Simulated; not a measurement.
# Quasiparticle gap of Ti2CO2/Ti2CO2 (MXene bilayer), part 2 of 2

How far does one-shot GW move the PBEsol gap of Ti2CO2/Ti2CO2 (MXene bilayer)?

PBEsol, then G0W0 on it, plane waves, PAW. Known limits of the many-body steps: not at the basis limit; coarse mesh for a sheet.

So far: The starting structure; Relaxing the structure.

### 3. The PBEsol band structure

The cheap functional maps the bands first; the places of the edges decide which points the dearer methods must see.

This step: DFT, PBEsol, plane waves, PAW; PAW set soft_1.

The cell differs from the one that the last finished run ended in (c 50.600 → 46.400 Å).

Contents of input.yaml:

```yaml
crystal:
  lattice:
    - [2.9826688811, 0.0, 0.0]
    - [-1.4913344405, 2.5830670221, 0.0]
    - [0.0, 0.0, 46.4]
  atoms:
    - { symbol: C, position: [0.0, 0.0, 0.4225925787] }
    - { symbol: Ti, position: [0.3333333333, 0.6666666667, 0.4504337059] }
    - { symbol: Ti, position: [0.6666666667, 0.3333333333, 0.394745721] }
    - { symbol: O, position: [0.6666666667, 0.3333333333, 0.469926986] }
    - { symbol: O, position: [0.3333333333, 0.6666666667, 0.375140669] }
    - { symbol: C, position: [0.3333333333, 0.6666666667, 0.5774074213] }
    - { symbol: Ti, position: [0.6666666667, 0.3333333333, 0.605254279] }
    - { symbol: Ti, position: [0.0, 0.0, 0.5495662941] }
    - { symbol: O, position: [0.0, 0.0, 0.624859331] }
    - { symbol: O, position: [0.6666666667, 0.3333333333, 0.530073014] }
  periodic: [true, true, false]
kpoints:
  mp_grid: { grid: [9, 9, 1] }
  band_path:
    path:
      - [0, 0, 0]
      - [0.5, 0, 0]
      - [0.3333333333333, 0.3333333333333, 0]
      - [0, 0, 0]
    npoints: 10
hamiltonian:
  xc: pbesol
  pseudopotentials: { kind: paw, paw: { folder: soft_1 }, xc_functional: pbe }
scf:
  occupations: { method: fermi_dirac, width: 0.02 }
  n_extra_bands: 7
output:
  eigenvalues: true
  forces: true
  stress: true
  write_density: true
  write_potential: true
  elf: true
  volumetric_format: npy
```

Started as:

```sh
> dft run input.yaml --threads 4 --pin off --max-ram 17510MiB --backend cpu --events-out ev --progress --plain --runs-dir out
```

Numbers of over 12 decimals in the logs are rounded to 6 here.

The log of the run:

```text
[...]
Crystal: 10 atoms, lattice volume = 357.486 Å³
Basis set: ecut = 420 eV, 6815 PW (Γ), exchange–correlation on 40×40×640 points (8 copies of the dense FFT grid, shifted against one another)
Bands: 47, of which v1, the nominal top of the filled ones, is band 40 counted from 1 (39 counted from 0)
Symmetry: 12 space group operations
[...]
k-points: 12 of 81
[...]
SCF iter   1: F=—  HF=-12656.636255 eV  |F-HF|=—  |Δ(HF+E_count)|=         —  Δρ=1.15e-1  dr2=5.62e1  ethr=3.10e-3  ⟨swp⟩=9.9  Hψ=3393  notcnv=0
[...]
SCF iter  12: F=-12643.246615 eV  HF=-12643.246615 eV  |F-HF|=5.65e-9  |Δ(HF+E_count)|=   8.07e-8  Δρ=2.73e-6  dr2=4.24e-8  ethr=1.25e-10  ⟨swp⟩=29.2  Hψ=6632  notcnv=0
SCF 1 converged in 12 iterations: F = -12643.246615 eV  dr2 = 4.24e-8
[...]
NSCF: frozen V_eff on 31 k-points
WARN: The output density's exchange-correlation potential varies sharply where the density is thin. Do not read a vacuum level from v_tot or v_xc, or from such a field of the output density. On a cell that repeats whose density bears no net charge and no dipole along the vacuum's axis use v_es (v_loc + v_h of the components); under efield.dipole_correction with no amplitude use v_es + v_field, which holds any externa [...]
SCF converged after 12 iterations
Free energy (F): -12643.246615 eV
[...]
Internal energy: -12643.246521 eV  (E = F + TS)
E sigma→0 (E₀):  -12643.246568 eV
Entropy (-TS):   -0.000094 eV (-0.009 meV/atom)
Fermi energy:    -5.711073 eV
[...]
--- Forces (eV/Å), atoms counted from 1 ---
  atom   1  C     -0.00000000    -0.00000000    -0.01334998
  atom   2  Ti    -0.00000000     0.00000000    -0.04672028
  atom   3  Ti     0.00000000    -0.00000000    -0.08644683
  atom   4  O      0.00000000     0.00000000     0.00062220
  atom   5  O     -0.00000000    -0.00000000    -0.02928774
  atom   6  C      0.00000000     0.00000000     0.01334998
  atom   7  Ti    -0.00000000     0.00000000     0.08644683
  atom   8  Ti     0.00000000    -0.00000000     0.04672028
  atom   9  O     -0.00000000     0.00000000     0.02928774
  atom  10  O      0.00000000    -0.00000000    -0.00062220
  max |Σ_I F_I| component: 3.24e-17 eV/Å
--- 2D stress c σ (N/m, compression-positive) ---
        4.778601      -0.000000       0.000000
        0.000000       4.778601       0.000000
        0.000000       0.000000       0.000000
  P = ½ c Tr σ = 4.7786 N/m
--- Band table (eV; the first three rows and the last of 12) ---
  k-point 0: bands = [... 36 lower, -5.8363, -5.8363, -5.8170, -5.8170, -5.1866, -5.1866, -5.1857, -5.1857, ... 3 higher]
  k-point 1: bands = [... 36 lower, -6.9385, -6.6988, -6.5464, -6.5336, -5.0471, -5.0242, -4.5678, -4.5589, ... 3 higher]
  k-point 2: bands = [... 36 lower, -7.2090, -7.1999, -7.1724, -7.0679, -5.2615, -5.2038, -4.3818, -4.3740, ... 3 higher]
  k-point 11: bands = [... 36 lower, -8.9799, -8.7917, -8.7917, -8.5521, -4.6333, -4.6333, -4.1919, -4.1919, ... 3 higher]
```

The job ended after 11 s (4 threads of Arm Neoverse V1, shared host; peak memory 0.87 GiB; 43 s of CPU time).

Numbers from this step:

| Quantity | Value |
| --- | --- |
| filled bands | 40 |
| gap | 0.2095 eV |
| valence top at | Γ |
| conduction bottom at | M |
| least direct gap | 0.6304 eV |
| cell height | 46.4 Å |
| thickness between outer atoms | 11.59 Å |
| ionisation potential (top face) | 5.817 eV |
| electron affinity (top face) | 5.607 eV |

The gap is indirect, with the least direct gap 0.42 eV higher.

The electronic bands at the labelled points (eV, zero at the top of the highest nominally filled band):

```csv
point,band 37,band 38,band 39,band 40,band 41,band 42,band 43,band 44
Γ,-0.02,-0.02,0.00,0.00,0.63,0.63,0.63,0.63
M,-1.98,-1.91,-1.57,-1.56,0.21,0.28,1.59,1.61
K,-3.16,-2.97,-2.97,-2.74,1.18,1.18,1.63,1.63
Γ,-0.02,-0.02,0.00,0.00,0.63,0.63,0.63,0.63
```

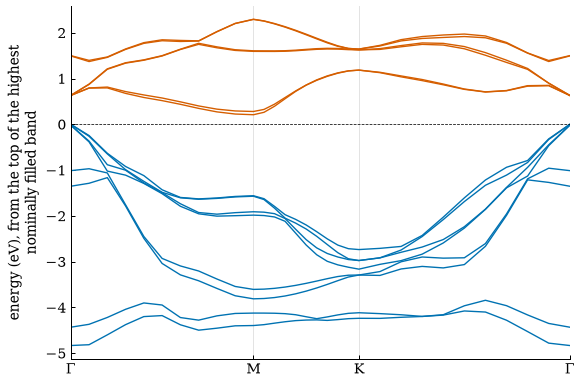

Electronic bands along the path; lines of filled and empty bands in two colours.

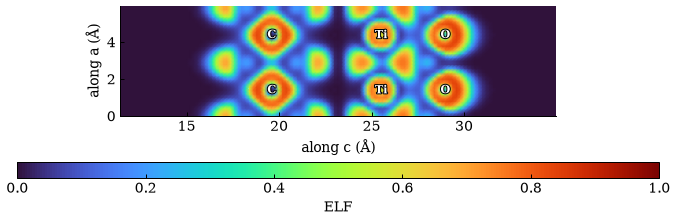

ELF in the ca plane at fractional y = 0.000, with atoms of C and Ti and O within 0.2 Å of it. It is the smooth field of the valence electrons, not physical close to the nuclei. The map starts off the cell's origin, so that atoms lie inside it. The far vacuum is left out of the map.

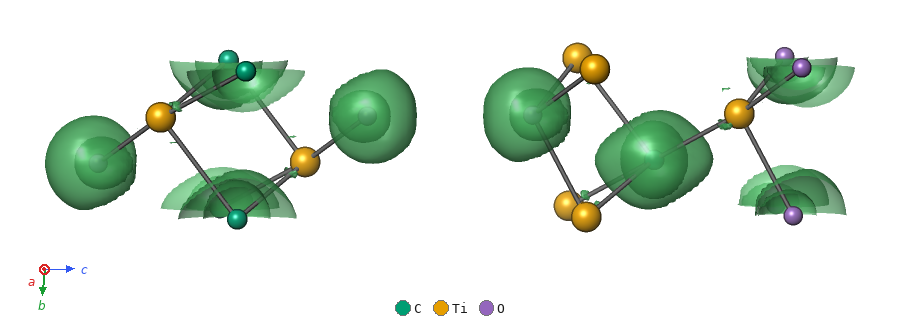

Surface of ELF = 0.77. Bonds to atoms that aren't drawn are left out.

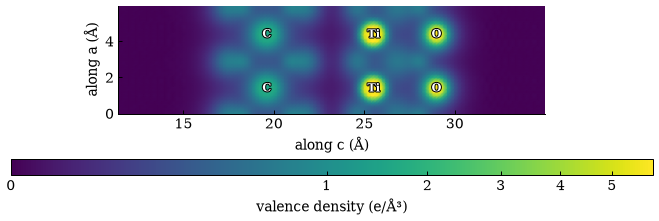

Valence density in the ca plane at fractional y = 0.000, with atoms of C and Ti and O within 0.2 Å of it. It is the smooth field of the valence electrons, not physical close to the nuclei. The map starts off the cell's origin, so that atoms lie inside it. The colour scale is stretched toward low values. The far vacuum is left out of the map.

### 4. G0W0 on the 6×6×1 mesh

G0W0 replaces the xc potential by the self-energy, built once from these orbitals. Only a window of levels is corrected, while the sums run over the empty bands that the input names. This step takes PAW set soft_1 files.

This step: G0W0 on PBEsol, plane waves, PAW; PAW set soft_1.

input.yaml, the sections that differ from step 3:

```yaml
kpoints:
  mp_grid: { grid: [6, 6, 1] }
scf:
  occupations: { method: fixed }
  convergence: { dr2_threshold: 1.0e-10 }
gw:
  n_empty_bands: 331
  ecut_chi: 55.0
  qp_bands: [v3, c3]
  qp_kpoints: band_edges
  screening: { model: contour_deformation }
# crystal, hamiltonian: as in step 3
# output: removed
```

The log of the run:

```text
[...]
Crystal: 10 atoms, lattice volume = 357.486 Å³
Basis set: ecut = 420 eV, 6815 PW (Γ)
Bands: 50, of which v1, the nominal top of the filled ones, is band 40 counted from 1 (39 counted from 0)
Symmetry: 12 space group operations
[...]
k-points: 7 of 36
[...]
SCF iter   1: F=—  HF=-12656.626171 eV  |F-HF|=—  |Δ(HF+E_count)|=         —  Δρ=1.15e-1  dr2=5.62e1  ethr=3.10e-3  ⟨swp⟩=6.1  Hψ=1785  notcnv=0  defer=54
[...]
SCF iter  18: F=-12643.197442 eV  HF=-12643.197442 eV  |F-HF|=8.17e-10  |Δ(HF+E_count)|=  1.82e-11  Δρ=9.74e-8  dr2=4.10e-11  ethr=1.00e-12  ⟨swp⟩=16.9  Hψ=2101  notcnv=0
SCF 1 converged in 18 iterations: F = -12643.197442 eV  dr2 = 4.10e-11
[...]
G₀W₀ screening: q 1/7
[... further progress lines ...]
SCF converged after 18 iterations
Free energy (F): -12643.197442 eV
[...]
Internal energy: -12643.197442 eV  (E = F + TS)
E sigma→0 (E₀):  -12643.197442 eV
Fermi energy:    -5.798346 eV
[...]
--- Band table (eV; the first three rows and the last of 7) ---
  k-point 0: bands = [... 36 lower, -5.8177, -5.8177, -5.7983, -5.7983, -5.1824, -5.1824, -5.1814, -5.1814, ... 6 higher]
  k-point 1: bands = [... 36 lower, -6.9377, -6.9091, -6.8983, -6.7730, -5.1710, -5.1246, -4.4555, -4.4472, ... 6 higher]
  k-point 2: bands = [... 36 lower, -7.7180, -7.6835, -7.4334, -7.4258, -5.4339, -5.3811, -4.0599, -4.0551, ... 6 higher]
  k-point 6: bands = [... 36 lower, -8.9678, -8.7805, -8.7805, -8.5419, -4.6281, -4.6281, -4.1897, -4.1897, ... 6 higher]
--- G₀W₀: contour deformation, 8 samples at zero and on the imaginary axis and 2 off it, 36 q-points, 331 empty bands' worth ---
  eigenvalues of the whole cell's RPA ε∞ on this k-mesh (on a slab, of 1 + 4πα/V) = 1.2307, 19.0293, 19.0293; static W/v taken at q = 0 is 0.184621
  bands read: the sum over 371 bands ends inside a degenerate multiplet in 1 slot, whose members it reads at an even weight; the widest, k=0: bands 371 to 372 (counted from 1) at 1/2 each
  gw.qp_kpoints: band_edges: 5 of 7 stored k-points solved, in 1 pass; an edge of the gap read off the rows below is read off those points alone
    valence top: of the k-points left out ik 4 came nearest to being solved in a further pass, in band 39 (counted from 1, as in the quasiparticle table): it holds the edge there only if its correction is more favourable than any solved in that band by at least 1.588 eV; those differ by 0.345 eV
    conduction bottom: of the k-points left out ik 4 came nearest to being solved in a further pass, in band 42 (counted from 1, as in the quasiparticle table): it holds the edge there only if its correction is more favourable than any solved in that band by at least 0.491 eV; those differ by 0.215 eV
  `?` marks the rows in doubt; gw_qp.tsv's column doubts and the gw_qp event give each row's grounds
    ik  band        ε_KS         Σx   Σc(E_QP)       V_xc       Z   E_QP_lin       E_QP  E_QP is
     0    38     -5.8177   -19.5664     1.6399   -18.4384  0.6595    -5.3252    -5.3058  root
     0    39     -5.7983   -19.5938     1.6416   -18.4666  0.6607    -5.3031    -5.2839  root
     0    40     -5.7983   -19.5938     1.6416   -18.4666  0.6607    -5.3031    -5.2839  root
     0    41     -5.1824   -13.8314    -5.9641   -21.2365  0.6378    -3.8884    -3.7413  root ?
     0    42     -5.1824   -13.8314    -5.9641   -21.2365  0.6378    -3.8884    -3.7413  root ?
     0    43     -5.1814   -13.8301    -5.9677   -21.2385  0.6378    -3.8875    -3.7407  root ?
     1    38     -6.9091   -18.8178     1.0716   -18.3637  0.6505    -6.3190    -6.2916  root
     1    39     -6.8983   -18.8342     1.0645   -18.3898  0.6513    -6.3055    -6.2782  root
     1    40     -6.7730   -21.1211     2.7363   -18.7473  0.6560    -6.4209    -6.4105  root
     1    41     -5.1710   -13.8727    -5.4401   -20.6531  0.6405    -4.0107    -3.8308  root ?
     1    42     -5.1246   -14.0625    -5.3598   -20.7583  0.6365    -3.9735    -3.7886  root ?
     1    43     -4.4555   -13.8472    -6.6147   -21.9046  0.6221    -3.1443    -3.0128  root ?
     2    38     -7.6835   -20.7879     2.7570   -18.4139  0.6436    -7.3131    -7.3005  root
     2    39     -7.4334   -19.1676     1.8522   -17.8010  0.6477    -6.9668    -6.9478  root
     2    40     -7.4258   -19.1903     1.8544   -17.8216  0.6484    -6.9589    -6.9401  root
     2    41     -5.4339   -14.1859    -4.6917   -20.1419  0.6459    -4.3931    -4.1697  root ?
     2    42     -5.3811   -14.3302    -4.6526   -20.2410  0.6421    -4.3464    -4.1229  root ?
     2    43     -4.0599   -13.8337    -7.2188   -22.5530  0.6137    -2.6681    -2.5594  root ?
     3    38     -7.7119   -20.9092     3.1521   -18.0331  0.6479    -7.4427    -7.4359  root
     3    39     -7.3695   -19.6010     2.3025   -17.6922  0.6508    -6.9887    -6.9758  root
     3    40     -7.3587   -19.6396     2.3124   -17.7199  0.6514    -6.9788    -6.9661  root
     3    41     -5.6023   -14.2016    -4.3759   -19.9242  0.6488    -4.5991    -4.2557  root ?
     3    42     -5.5319   -14.4242    -4.3993   -20.0553  0.6440    -4.5389    -4.3001  root ?
     3    43     -4.2214   -13.5104    -6.8285   -21.7491  0.6209    -2.9378    -2.8111  root ?
     6    38     -8.7805   -22.5756     3.9103   -18.9405  0.6192    -8.5127    -8.5053  root
     6    39     -8.7805   -22.5756     3.9103   -18.9405  0.6192    -8.5127    -8.5053  root
     6    40     -8.5419   -23.2666     3.9674   -19.6038  0.6327    -8.2455    -8.2372  root
     6    41     -4.6281   -13.8845    -6.4665   -21.7976  0.6255    -3.3092    -3.1815  root ?
     6    42     -4.6281   -13.8845    -6.4665   -21.7976  0.6255    -3.3092    -3.1815  root ?
     6    43     -4.1897   -13.2206    -7.1980   -21.8746  0.6190    -2.8537    -2.7337  root ?
```

Run time: 2.8 min. Hardware: 4 threads; peak memory 2.4 GiB; 11 min of CPU time.

Numbers from this step:

```yaml
bands_summed: 371
plane_waves_in_the_screening_matrix: 315
q_points_in_the_mesh: 36
g0w0_gap_on_the_mesh: 0.9837 eV
k_of_the_valence_top: 0, 0, 0
k_of_the_conduction_bottom: 0, -0.5, 0
starting_gap_on_the_mesh: 0.1960 eV
z_at_the_valence_top: 0.6607
z_at_the_conduction_bottom: 0.6440
least_direct_g0w0_gap_on_the_computed_points: 1.543 eV
```

The gap on the mesh goes from 0.20 eV to 0.98 eV, a correction of +0.79 eV, though a band edge has moved to another state. The program marks an edge row as in doubt.

Limits: finite bands, cutoff and mesh; coarse mesh for a sheet. v1 is the top filled band, c1 the lowest empty one. The levels before and after the correction (eV, zero at the valence-band top of each column):

```csv
,conduction bottom,valence top
Kohn-Sham,0.20,0.00
G0W0,0.98,0.00
```

```csv
,level,occupation,energy (eV)
Kohn-Sham,Γ v3,2,-0.019
Kohn-Sham,Γ v2-v1,2,0.000
Kohn-Sham,Γ c1-c3,0,0.616
Kohn-Sham,(0 -0.5 0) v3,2,-1.914
Kohn-Sham,(0 -0.5 0) v2,2,-1.571
Kohn-Sham,(0 -0.5 0) v1,2,-1.560
Kohn-Sham,(0 -0.5 0) c1,0,0.196
Kohn-Sham,(0 -0.5 0) c2,0,0.266
Kohn-Sham,(0 -0.5 0) c3,0,1.577
G0W0,Γ v3,2,-0.022
G0W0,Γ v2-v1,2,0.000
G0W0,Γ c1-c3,0,1.543
G0W0,(0 -0.5 0) v3,2,-2.152
G0W0,(0 -0.5 0) v2,2,-1.692
G0W0,(0 -0.5 0) v1,2,-1.682
G0W0,(0 -0.5 0) c1,0,1.028
G0W0,(0 -0.5 0) c2,0,0.984
G0W0,(0 -0.5 0) c3,0,2.473
```

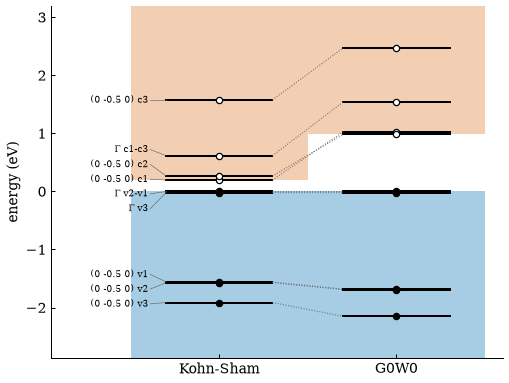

Levels before and after the correction. Shaded: valence and conduction bands. Filled marks are occupied levels, open marks empty ones.

The parts of the quasiparticle energy at the two band edges (eV; QP = start + Σx + Σc − Vxc):

| run | edge | start | Σx | Σc | Vxc | Z | QP |
| --- | --- | --- | --- | --- | --- | --- | --- |
| G0W0 | valence top | -5.80 | -19.59 | 1.64 | -18.47 | 0.66 | -5.28 |
| G0W0 | conduction bottom | -5.53 | -14.42 | -4.40 | -20.06 | 0.64 | -4.30 |

 Where G0W0 reorders the edges (G0W0), the two states listed lie further apart at the start than the starting gap.

### 5. Spin-orbit coupling

Spin-orbit coupling can split or shift the edges; a non-collinear run measures by how much.

This step: DFT, PBEsol with spin-orbit coupling, plane waves, PAW; PAW set soft_1.

input.yaml, as its differences from that of step 4:

```diff
@@ -18,14 +18,22 @@
 kpoints:
-  mp_grid: { grid: [6, 6, 1] }
+  mp_grid: { grid: [9, 9, 1] }
+  band_path:
+    path: [[0.0, 0.0, 0.0], [0.5, 0.0, 0.0], [0.3333333333, 0.3333333333, 0.0]]
+    npoints: 1
 hamiltonian:
   xc: pbesol
-  pseudopotentials: { kind: paw, paw: { folder: soft_1 }, xc_functional: pbe }
+  pseudopotentials: { kind: paw_fr, paw: { folder: soft_1 }, xc_functional: pbe }
 scf:
-  occupations: { method: fixed }
-  convergence: { dr2_threshold: 1.0e-10 }
-gw:
-  n_empty_bands: 331
-  ecut_chi: 55.0
-  qp_bands: [v3, c3]
-  qp_kpoints: band_edges
-  screening: { model: contour_deformation }
+  occupations: { method: fermi_dirac, width: 0.02 }
+  n_extra_bands: 14
+magnetization:
+  noncollinear: true
+  spin_orbit: true
+output:
+  eigenvalues: true
+  forces: true
+  stress: true
+  write_density: true
+  write_potential: true
+  elf: true
+  volumetric_format: npy
```

The log of the run:

```text
[...]
non-collinear run that drives no moment, with spin-orbit: no starting moment large enough to seed its density (crystal.atoms[].spin), no starting occupations that ask for one, no magnetisation constraint and no magnetic field, so the semilocal B_xc is pinned to zero
Crystal: 10 atoms, lattice volume = 357.486 Å³
Basis set: ecut = 420 eV, 6815 PW (Γ), exchange–correlation on 40×40×640 points (8 copies of the dense FFT grid, shifted against one another)
Bands: 94, of which v1, the nominal top of the filled ones, is band 80 counted from 1 (79 counted from 0)
Symmetry: 12 space group operations + 12 with time reversal
[...]
k-points: 12 of 81
Projection manifold: j_resolved (fully-relativistic pseudo-atomic orbitals)
[...]
SCF iter   1: F=—  HF=-12656.914333 eV  |F-HF|=—  |Δ(HF+E_count)|=         —  Δρ=1.15e-1  dr2=5.62e1  dr2_m=0.00e0 (ungated)  ethr=3.10e-3  |M|=0.00e0 ∫|m|=0.00e0 μB  |m|>n=0.0e0 m-floor=0.0e0 τ_xc=0.0e0  β_m=0.30  ⟨swp⟩=10.1  Hψ=4050  notcnv=0  defer=14
[...]
spin=Noncollinear: Resta preconditioning applied to the charge; magnetization (m_x, m_y, m_z) channels mix plain (no charge-response kernel on spin).
SCF iter   2: F=—  HF=-12644.259299 eV  |F-HF|=—  |Δ(HF+E_count)|=    1.27e1  Δρ=2.48e-2  dr2=3.14e0  dr2_m=0.00e0 (ungated)  ethr=3.10e-3  |M|=0.00e0 ∫|m|=0.00e0 μB  |m|>n=0.0e0 m-floor=0.0e0 τ_xc=0.0e0  β_m=0.32  ⟨swp⟩=5.4  Hψ=1692  notcnv=0  defer=116
[...]
site 7: m = (+0.0000, +0.0000, +0.0000) μB, |m| = 0.0000 μB  (R = 0.80 Å)
  site 8: m = (+0.0000, +0.0000, +0.0000) μB, |m| = 0.0000 μB  (R = 0.80 Å)
  site 9: m = (+0.0000, +0.0000, +0.0000) μB, |m| = 0.0000 μB  (R = 0.80 Å)
Free energy (F): -12643.521977 eV
[...]
Internal energy: -12643.521881 eV  (E = F + TS)
E sigma→0 (E₀):  -12643.521929 eV
Entropy (-TS):   -0.000097 eV (-0.010 meV/atom)
Fermi energy:    -5.710207 eV
[...]
--- Forces (eV/Å), atoms counted from 1 ---
  atom   1  C     -0.00000000    -0.00000000    -0.01346106
  atom   2  Ti    -0.00000000     0.00000000    -0.04676566
  atom   3  Ti     0.00000000    -0.00000000    -0.08631551
  atom   4  O      0.00000000     0.00000000     0.00060162
  atom   5  O      0.00000000    -0.00000000    -0.02927297
  atom   6  C      0.00000000     0.00000000     0.01346106
  atom   7  Ti    -0.00000000     0.00000000     0.08631551
  atom   8  Ti     0.00000000    -0.00000000     0.04676566
  atom   9  O     -0.00000000     0.00000000     0.02927297
  atom  10  O     -0.00000000    -0.00000000    -0.00060162
  max |Σ_I F_I| component: 2.78e-17 eV/Å
--- 2D stress c σ (N/m, compression-positive) ---
        4.776626      -0.000000       0.000000
        0.000000       4.776626       0.000000
        0.000000       0.000000       0.000000
  P = ½ c Tr σ = 4.7766 N/m
--- Band table (eV; the first three rows and the last of 12) ---
  k-point 0: bands = [... 76 lower, -5.8261, -5.8261, -5.8082, -5.8082, -5.1877, -5.1877, -5.1866, -5.1866, ... 10 higher]
  k-point 1: bands = [... 76 lower, -6.5462, -6.5462, -6.5336, -6.5336, -5.0472, -5.0472, -5.0243, -5.0243, ... 10 higher]
  k-point 2: bands = [... 76 lower, -7.1707, -7.1707, -7.0677, -7.0677, -5.2615, -5.2615, -5.2039, -5.2039, ... 10 higher]
  k-point 11: bands = [... 76 lower, -8.7905, -8.7905, -8.5522, -8.5522, -4.6334, -4.6334, -4.6332, -4.6332, ... 10 higher]
[key lines of the parts left out:]
SCF converged after 14 iterations
Magnetization: |M| = 0.0000 μB,  M = (+0.0000, +0.0000, +0.0000) μB
```

Wall time 78 s (4 threads); peak memory 2.5 GiB.

This step gave:

| Quantity | Value |
| --- | --- |
| gap | 0.2007 eV |
| valence top at | Γ |
| conduction bottom at | M |
| least direct gap | 0.6206 eV |
| cell height | 46.4 Å |
| thickness between outer atoms | 11.59 Å |
| ionisation potential (top face) | 5.808 eV |
| electron affinity (top face) | 5.607 eV |

The gap stands −0.01 eV against PBEsol.

With spin-orbit coupling the PBEsol gap goes from 0.209 eV to 0.201 eV, a change of −0.009 eV, read at the same corners and edge points and on the mesh. Added to the G0W0 gap, 0.984 eV, it gives 0.975 eV.

### 6. Outcome

```json
{
 "PBEsol gap": "0.21 eV, indirect",
 "G0W0 gap on the mesh": "0.98 eV, from k = Γ to k = (0.000, -0.500, 0.000)",
 "with the spin-orbit change": "0.97 eV",
 "GW settings": "6×6×1 mesh, 331 empty bands, screening to 55 eV, PAW set soft_1 files",
 "known limits": "not at the basis limit; coarse mesh for a sheet"
}
```

**Reading.** The correction moves the gap on the mesh from 0.20 eV to 0.98 eV (+0.79 eV). The two states that bound the G0W0 gap shift by +0.51 and +1.23 eV on the run's own scale; in a sheet such absolute shifts are far from their band limit. G0W0 reorders the edges: its gap runs from Γ to (0.000, -0.500, 0.000), states that lie 0.27 eV apart in PBEsol. Like for like they move by +0.72 eV; the correction varies over the zone, so a rigid shift is only rough here. Z is 0.66 and 0.64 at the edges, low enough that weight is lost to satellites. The GW step took 2.8 min, about 15 times the 11 s of the PBEsol step. Bands and cutoff are finite, so the gap is not at the basis limit. The miss can reach some tenths of an eV and take either sign; the mesh is an error of its own. The mesh in the plane is coarse for a sheet; gap and any exciton binding can still move on denser ones. The program marks a band-edge row as in doubt, so the gap is less sure than its digits.

[Paths, hosts, dates, memory and timing lines, banners, echoed tables and standing remarks are left out of the program output.]

[Logs are printed without paths, hosts, clocks, repeated set-up lines and the standing remarks that a program may print on its own settings, such as how far it seeks lower states.]

[Runs of the session that timed out or met a known fault of the program may be left out.]

[Cells called generated may have been cut or substituted from an entry of the Crystallography Open Database or the Materials Project.]

[Hosts, paths, dates, database ids (printed as entryN), source tags and the programs' standing remarks are cut or masked in the printed files.]
